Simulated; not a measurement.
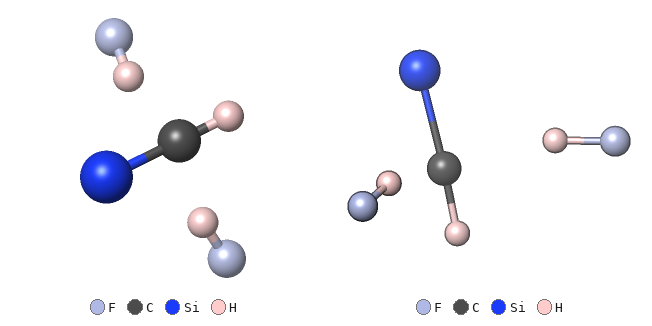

The picture comes from a calculation with the program.

The same structure drawn twice, from different directions.

The species has charge −1 and is a spin singlet.

Identify the structure.

It has 7 atoms: 1 carbon, 3 hydrogen, 2 fluorine and 1 silicon (CH₃F₂Si⁻). Judged by distances it falls into 3 fragments: HF, CHSi, HF. This geometry has Cs symmetry. Coordination: 1 C linear.

Time and hardware: the PBE0-D4/def2-TZVPD run behind this (7 atoms in its input) took 27 s on 2 threads of Arm Neoverse V2. The host was shared, so the time is rough. The program was a development build.
